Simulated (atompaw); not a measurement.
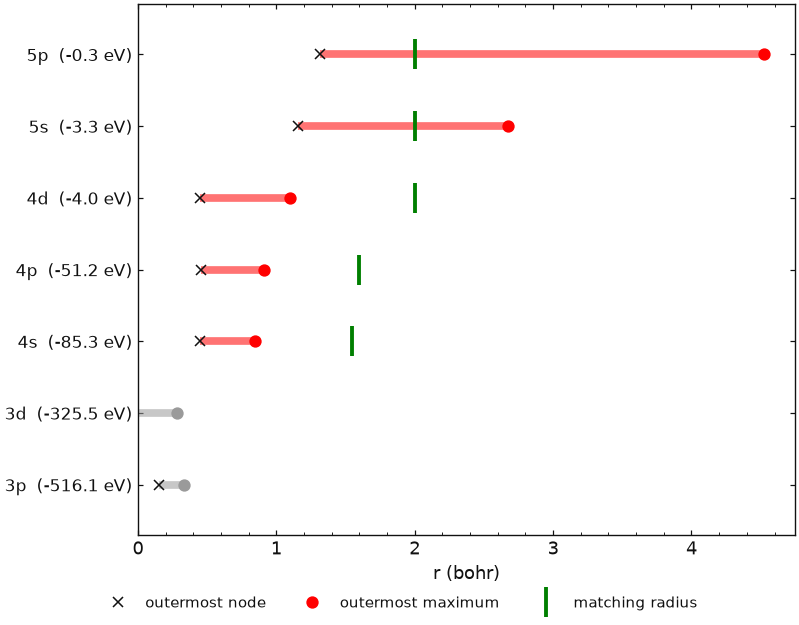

Outer shells of the all-electron reference atom: each bar runs from the outermost node (or the nucleus) to the outermost maximum of u(r); the tick is the radius chosen for the pseudo-wave. Shells without a tick have no pseudo-wave of their own. Levels, nodes and maxima are from ld1.x, scalar-relativistic.

- Radii against the shells: 4s: 1.55 bohr, outside the maximum; 4p: 1.60 bohr, outside the maximum; 4d: 2.00 bohr, outside the maximum; 5s: 2.00 bohr, between node and maximum; 5p: 2.00 bohr, between node and maximum.

Pd: pseudopotential generation

Palladium (Pd, Z = 46), core [Ar] 3d10, reference valence 4s2 4p6 4d10 5s0 5p0, valence charge 18. Computed at this level: PAW (atompaw) potential, PBE, scalar-relativistic, made with atompaw 4.2.0.5.

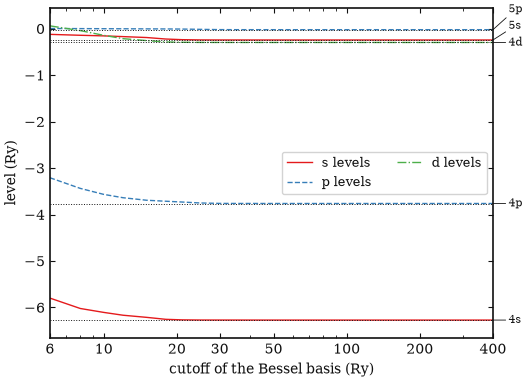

The pseudo-atom Hamiltonian at the reference potential is diagonalised in spherical Bessel functions (20 bohr box) up to the cutoff. Curves: the lowest levels of each channel that holds a bound state. Dotted lines: the all-electron valence levels.

- Ghost states: no ghost state below the valence levels in the s, p, d, f channels. The curves of the valence states settle on the dotted lines.
- All-electron valence levels: 4s: -6.3 Ry; 5s: -0.24 Ry; 4p: -3.8 Ry; 5p: -0.02 Ry; 4d: -0.30 Ry.

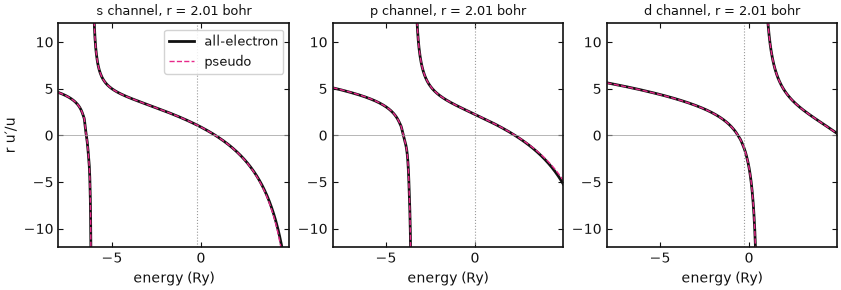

Logarithmic derivatives r u′/u at the test radius against energy, all-electron atom (solid) and pseudo-atom (dashed). Here u = r R(r). The dotted line marks the reference energy of the channel.

- Poles, where the radial function vanishes at the test radius: s: all-electron at -6.1 Ry, pseudo at -6.1 Ry; p: all-electron at -3.5 Ry, pseudo at -3.5 Ry; d: all-electron at 0.6 Ry, pseudo at 0.6 Ry.
- Ghost states: the plot shows none: pseudo and all-electron curves have the same branches in all channels drawn. The separate test gives: no ghost state below the valence levels in the s, p, d, f channels.

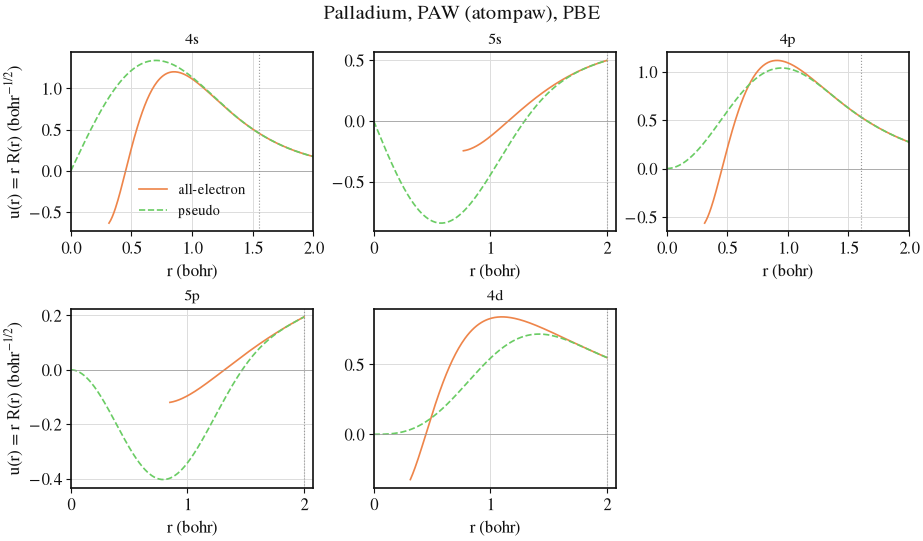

All-electron valence functions (solid) with their pseudo partners (dashed). Dotted lines mark the matching radii. The innermost oscillations of some all-electron curves aren't drawn. Pseudo-waves: 4s has no node; 5s has a node at about 1.3 bohr; 4p has no node; 5p has a node at about 1.5 bohr; 4d has no node. A node in 5s and 5p is allowed, since a lower shell of the same l is also in the valence.

These pictures come from the run below.

Input file:
```
Pd 46
GGA-PBE scalarrelativistic loggrid 1500 logderivrange -8 5 326
5 5 4 0 0 0
5 0 0
5 1 0
0 0 0
c
c
c
v
v
c
c
v
v
c
v
2
2.00 0.88 1.95 1.70
n
n
y
2.8
n
custom rrkj gramschmidtortho besselshape
bessel
1.55
2.00
1.60
2.00
2.00
2.00
```

The lines that ask for output files, and the closing END, are left off the end of the input.

Launched with:
```bash
atompaw < Pd.input > Pd.log
```

Log:
```
 Completed calculations for Pd (AE)

 Exchange-correlation type: GGA, Perdew-Burke-Ernzerhof

 Radial integration grid is logarithmic
 r0 =   1.8796965E-04 h =   8.6466038E-03   n =      1500 rmax =   8.0000000E+01

 Scalar relativistic calculation

 AEatom converged in 169 iterations
   nz     =  46.00
   delta  =       2.477311076412E-17

 All Electron Orbital energies:
  n  l      occupancy      energy
  1  0      2.0000000E+00 -1.7761962E+03
  2  0      2.0000000E+00 -2.5932283E+02
  3  0      2.0000000E+00 -4.6749614E+01
  4  0      2.0000000E+00 -6.2717701E+00
  5  0      0.0000000E+00 -2.4414486E-01
  2  1      6.0000000E+00 -2.3249137E+02
  3  1      6.0000000E+00 -3.7930159E+01
  4  1      6.0000000E+00 -3.7630560E+00
  5  1      0.0000000E+00 -2.3000426E-02
  3  2      1.0000000E+01 -2.3924114E+01
  4  2      1.0000000E+01 -2.9750380E-01

 Total energy
   Total                    :   -10091.78288156361668

 ---
 Completed calculations for Pd (SC)

 Exchange-correlation type: GGA, Perdew-Burke-Ernzerhof

 Radial integration grid is logarithmic
 r0 =   1.8796965E-04 h =   8.6466038E-03   n =      1500 rmax =   8.0000000E+01

 Scalar relativistic calculation

 SCatom converged in   1 iterations
   nz     =  46.00
   delta  =       2.269143108541E-17

 Valence Electron Orbital energies:
  n  l      occupancy      energy
   4  0      2.0000000E+00 -6.2717701E+00
   5  0      0.0000000E+00 -2.4414486E-01
   4  1      6.0000000E+00 -3.7630560E+00
   5  1      0.0000000E+00 -2.3000426E-02
   4  2      1.0000000E+01 -2.9750380E-01

 Total energy
   Total                    :   -10091.78288156230519
   Valence                  :     -511.75434624857292

 PAW parameters:
       lmax =            2
         rc =    2.0106987528628117
        irc =         1074
   rc_shape =   0.88420694733346838
    rc_vloc =    1.9592074552449417
    rc_core =    1.7060489413771429
   Vloc: truncated form - Vps(r)=A.sin(qr)/r for r<rc
   Projector type: RRKJ pseudization + Gram-Schmidt ortho.
   Bessel compensation charge shape zeroed at   8.8421E-01

 Number of basis functions     6
 No.   n  nodes  l      Energy         Cp coeff         Occ
  1    4    3    0   -0.6271770E+01  0.1000000E+01  0.2000000E+01
  2    5    4    0   -0.2441449E+00  0.5365858E+00  0.0000000E+00
  3    4    2    1   -0.3763056E+01  0.1000000E+01  0.6000000E+01
  4    5    3    1   -0.2300043E-01  0.3259237E+00  0.0000000E+00
  5    4    1    2   -0.2975038E+00  0.1000000E+01  0.1000000E+02
  6  999    2    2    0.2800000E+01  0.6446333E+00  0.0000000E+00

 Eigenvalues of overlap operator (in the basis of projectors):
    1        8.82119077E-02
    2        1.16920407E-01
    3        1.66863094E-01
    4        3.01462397E+00
    5        6.88451248E+00
    6        2.49703336E+01

 Orbital leakage outside PAW augmentation regions
   orb  is_core?  %out_of_sphere
   1 0    T          -0.00
   2 0    T           0.00
   3 0    T           0.00
   4 0    F           0.61
   5 0    F          88.09
   2 1    T           0.00
   3 1    T           0.00
   4 1    F           2.00
   5 1    F          98.27
   3 2    T           0.00
   4 2    F          23.07

 Summary of PAW energies
   Total valence energy     :   -511.75176260804813
   Smooth energy            :    415.19122204136318
   One center               :   -926.94298464941130
   Smooth kinetic           :     64.94518988267058
   Vloc energy              :    114.89293416421260
   Smooth exch-corr         :    -20.97920822038535
   One-center xc            :   -266.84806541081866
```

Key numbers:

- outcome: generated
- cutoffs needed: 40 Ry and 60 Ry (the cutoffs, on a coarse ladder, from which the occupation-weighted sum of valence levels, in a spherical-Bessel basis at the reference potential, stays within 10 and 1 mRy of its value at 400 Ry); ghost states and empty shells don't enter this sum
- ghost test: no ghost state below the valence levels in the s, p, d, f channels (spherical-Bessel basis up to 400 Ry, 20 bohr box)
- lowest eigenvalue of the overlap operator S in a Bessel basis (separate test): 0.071 (p channel)
- overlap eigenvalues printed by atompaw (projector basis): 0.0882, 0.117, 0.167, 3.01, 6.88, 25
- share of each valence orbital outside the PAW sphere: 4s 1 %, 5s 88 %, 4p 2 %, 5p 98 %, 4d 23 %
- range over which the phases arctan(r u′/u) at the test radius agree within 0.05 rad (a looser test near the poles than one of phase shifts): s: over the whole range computed; p: over the whole range computed; d: over the whole range computed
- valence energy, all-electron and PAW: −511.7543 and −511.7518 Ry
- hardware: 1 CPU thread, shared host
- wall time: 39 s
